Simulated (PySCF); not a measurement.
**C$_{7}$H$_{11}$ClSi: density, localisation and related maps**

Input file:

```
{"job": {"kind": "nmr", "xc": "PBE0", "basis": "pcSseg-1"}, "charge": 0, "multiplicity": 1}
C      2.561023    -0.204118     1.557356
C      1.521503    -0.698197     0.937595
C      0.981070    -1.485348    -0.173507
C      0.062926    -0.811737     0.835635
C     -0.801466     0.361660     0.450925
Cl    -1.302741     1.149056     1.998867
C     -0.144422     1.372920    -0.500072
Si    -1.276217     0.803265    -1.930998
C     -2.019310    -0.055149    -0.393593
H      3.567304    -0.402213     1.223134
H      2.451461     0.417699     2.431089
H      1.041156    -1.081327    -1.174080
H      1.063031    -2.562907    -0.139259
H     -0.432008    -1.469294     1.544762
H     -0.347215     2.393226    -0.181461
H      0.935896     1.266642    -0.568433
H     -2.095262     1.827125    -2.571436
H     -0.656476    -0.090143    -2.909687
H     -2.934917     0.410463    -0.035415
H     -2.180481    -1.130944    -0.404458
```

Command:

```sh
OMP_NUM_THREADS=1 python probes_run.py task.json out
```

Geometry: GFN2-xTB.

Level of theory: PySCF, PBE0/pcSseg-1, SCF density, gas phase, non-relativistic.

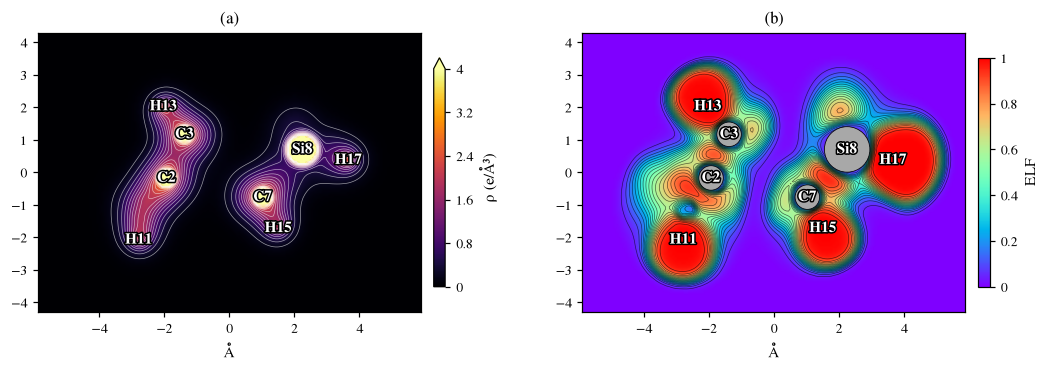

Figure 1. (a) electron density; (b) ELF on the plane of atoms C7, Si8 and H17. Grey discs cover the atomic cores in the ELF map.

What does the map show?

- The section cuts through C, Si and H sites.
- C–Si (1.91 Å): ρ is about 0.89 e/Å³ halfway; the ELF peaks at about 0.95 between the atoms, as expected for localised, covalent bonding.
- C–H (1.08 Å): the density is about 2 e/Å³ at the midpoint; the ELF climbs to about 1 towards the hydrogen, as it does in any bond to H: an ordinary covalent bond to hydrogen.
- C–C (1.46 Å): the density is about 1.7 e/Å³ at the midpoint; the ELF peaks at about 0.90 between the atoms (a shared electron pair).
- Si–H (1.46 Å): ρ is about 0.81 e/Å³ halfway; the ELF climbs to about 1 towards the hydrogen.

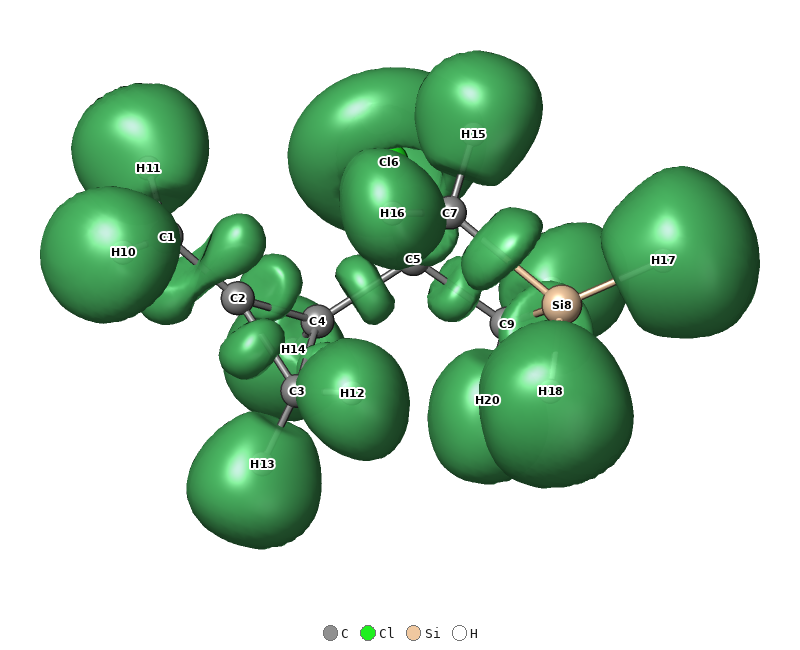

Figure 2. Isosurface of the electron localisation function at 0.8 (green), seen at a tilt. Only the valence region is drawn (cores and ρ < 0.01 e/Å³ removed).

What do the ELF domains correspond to?

The ELF exceeds this value in seven regions between bonded C–C atoms (shared pairs), one region between bonded C–Cl atoms (shared pairs), two regions between bonded C–Si atoms (shared pairs), eleven regions around hydrogen nuclei and one ring or bowl of non-bonding electrons around Cl. Along the contacts the grid gives the following. C–C (1.31 Å): the ELF peaks at about 0.90 between the atoms; a multiple bond. C–Cl (1.81 Å): the ELF peaks at about 0.85 between the atoms, as expected for a covalent bond.

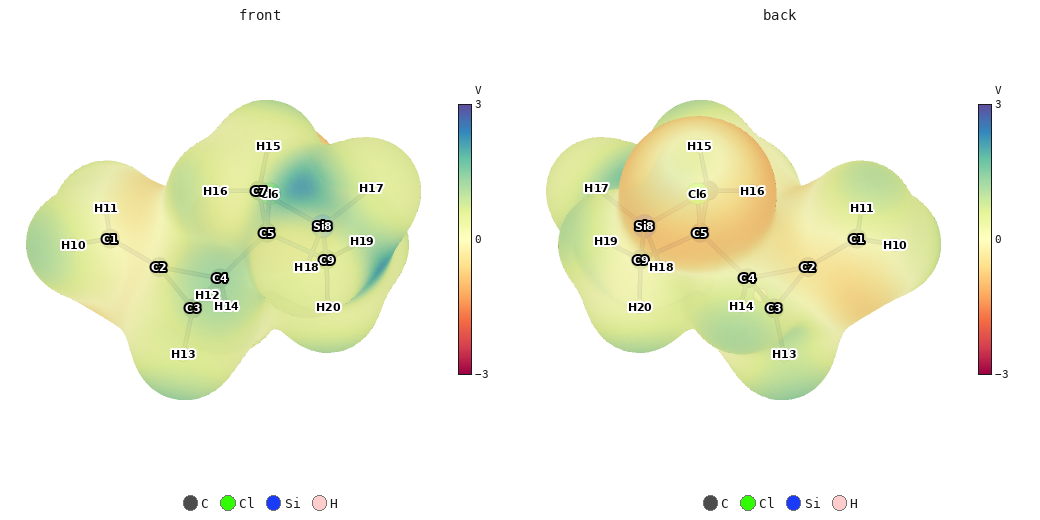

Figure 3. The electrostatic potential painted on the density surface at 0.004 e/bohr³, seen from the front and from behind; the colour scale runs from red (negative) to blue (positive).

Describe the electrostatic potential map.

The most negative region (about −0.9 V) lies over Cl6, the most positive (about +2.0 V) over Si8. Cl6 shows a σ-hole: about +0.2 V at the tip opposite its bond, against about −0.8 V on its flanks.

Timing: the PBE0/pcSseg-1 NMR shielding run behind this (20 atoms in its input) needed 1.8 min of wall time on one thread of Arm Neoverse N1, with a peak memory of 1.1 GiB. The host was shared with other jobs.
